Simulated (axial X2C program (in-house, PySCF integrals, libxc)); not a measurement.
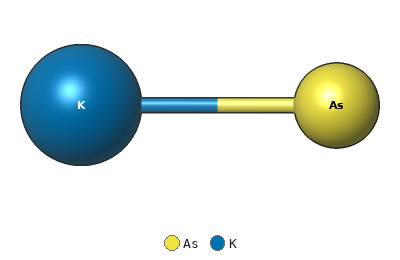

Figure 1. The molecule at the reference distance of 3.126 Å.

## Relativistic diatomic calculation for AsK

- system: AsK, single determinant with M_S = 1 and |Λ| = 1 (not the lowest found).
- method: PBE0, spin-free X2C-1e, As dyall-v3z, K dyall-v3z (cores contracted) (axial X2C program (in-house, PySCF integrals, libxc))

**Results in brief**

- outcome: converged
- bond length rₑ: 2.929 Å
- ωₑ: 182.0 cm⁻¹
- energy at the minimum: −2862.60996 hartree
- depth below the fragments: 0.77 eV
- largest ⟨S²⟩ along the curve: 2.01
- hardware: 1 thread of Arm Neoverse N1, 54 GiB of memory available, shared host
- wall time: 6.8 s
- peak memory: 0.34 GiB

**Notes**

Limits: 9 of the 10 points asked for were kept.

**Input**
```
{"zs": [33, 19], "q": 0, "bas": ["dyall-v3z", "dyall-v3z"], "levels": ["PBE0", "HF", "PW91", "TPSSh"], "cc": false, "r0": 3.17, "npts": 10, "nst": 2, "ntry": 6}
```

The line is the task of a batch: nuclear charges, charge, bases, the levels to run, a first guess of the distance and further settings. This report covers PBE0 without spin-orbit coupling. The log is that of the reference distance 3.126 Å.

Launched within a batch (the task file carries these settings):
```bash
python <driver script> task.json out
```

**The program's output**
```
spin-free X2C-1e  PBE0
basis functions 154  fitting functions 851  grid points 5807
iter        total energy     max residual
   1      -2862.569656189     6.10e-01
   2      -2862.608105958     1.14e-03
   3      -2862.608123403     6.13e-04
   4      -2862.608131869     2.65e-04
   5      -2862.608132022     2.01e-04
   6      -2862.608132205     1.70e-05
   7      -2862.608132209     1.01e-05
converged
one-electron -4188.54368839  Coulomb 1337.44881634  exact exchange -28.89163485  xc functional -88.76177606  nuclear repulsion 106.14015075
```

**The points of the curve**

| R (Å) | E (hartree) | dipole (D; origin at the first atom, positive when the second is positive) | highest filled (eV) | lowest empty (eV) |
| --- | --- | --- | --- | --- |
| 2.720 | −2862.606837 | 9.17 | −3.47 | −1.82 |
| 2.845 | −2862.609518 | 9.66 | −3.36 | −1.86 |
| 2.938 | −2862.609959 | 10.04 | −3.29 | −1.89 |
| 3.032 | −2862.609409 | 10.42 | −3.22 | −1.92 |
| 3.126 | −2862.608132 | 10.81 | −3.15 | −1.94 |
| 3.235 | −2862.605962 | 11.26 | −3.07 | −1.97 |
| 3.345 | −2862.603294 | 11.72 | −2.99 | −2.00 |
| 3.486 | −2862.599379 | 12.30 | −2.90 | −2.04 |
| 3.657 | −2862.594218 | 13.01 | −2.80 | −2.10 |

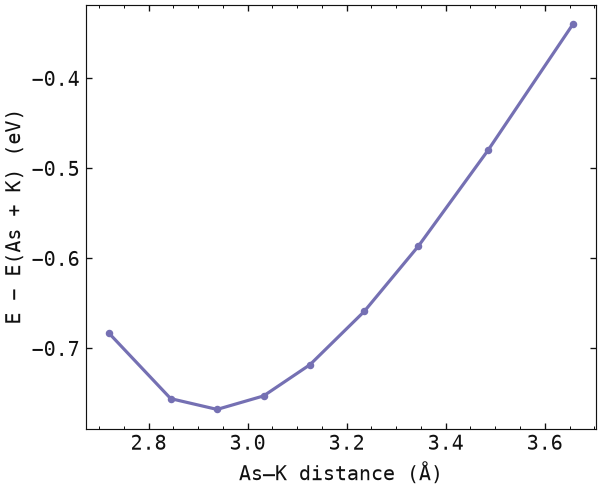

Figure 2. Energy at 9 bond lengths, for one set of occupations held fixed; the line joins the points. A polynomial of degree 6 through 8 points gives rₑ = 2.929 Å, ωₑ = 182.0 cm⁻¹, ωₑxₑ = 0.63 cm⁻¹ and Bₑ = 0.07666 cm⁻¹. The minimum lies 0.77 eV below As + K, each computed as one determinant at the same level.

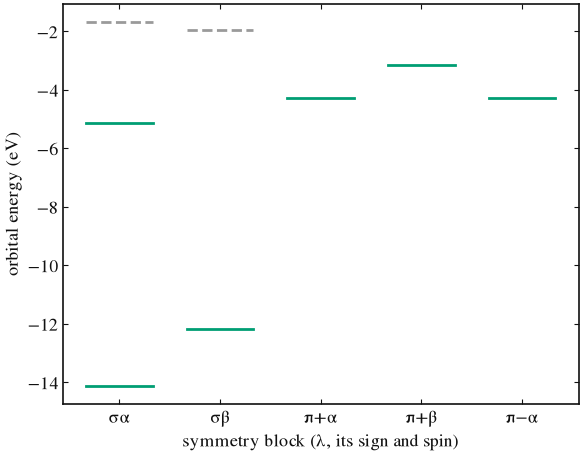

Figure 3. Orbital energies near the frontier at 3.13 Å, filled (solid) and empty (dashed); a label such as π−α means λ = −1 and α spin. The highest filled orbital (π+β; 87 % As p, 7 % K d) lies at −3.15 eV, the lowest empty one (σβ; 60 % K s, 34 % As p) at −1.94 eV.
